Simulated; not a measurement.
```sh
dft run in.yaml --threads 2 --pin off --events-out ev --progress --plain --max-ram 4352MiB
```

```yaml
crystal:
  periodic: [false, false, false]
  atoms:
    - {symbol: Si, position_ang: [0.645290, 1.597359, -0.342365]}
    - {symbol: C, position_ang: [0.141684, 0.314558, 0.558015]}
    - {symbol: I, position_ang: [-0.544913, -1.398516, 1.226283]}
    - {symbol: H, position_ang: [-0.457288, -1.291282, 2.886582]}
basis:
  gaussian: {orbitals: def2-TZVPP}
hamiltonian: {xc: pbe, dispersion: d4}
```

Describe the molecule in this file.

The molecule is CHISi. All atoms lie on one plane. Coordination, clear cases only: 1 I bent.

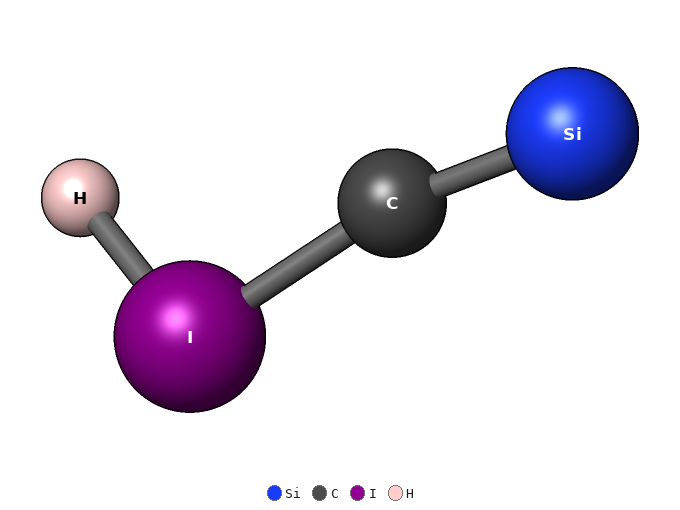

Time and hardware: the PBE-D4/def2-TZVPP run behind this (4 atoms in its input) needed 1.1 s of wall time on 2 threads of Arm Neoverse V2. The host was shared with other jobs. The program was a development build.
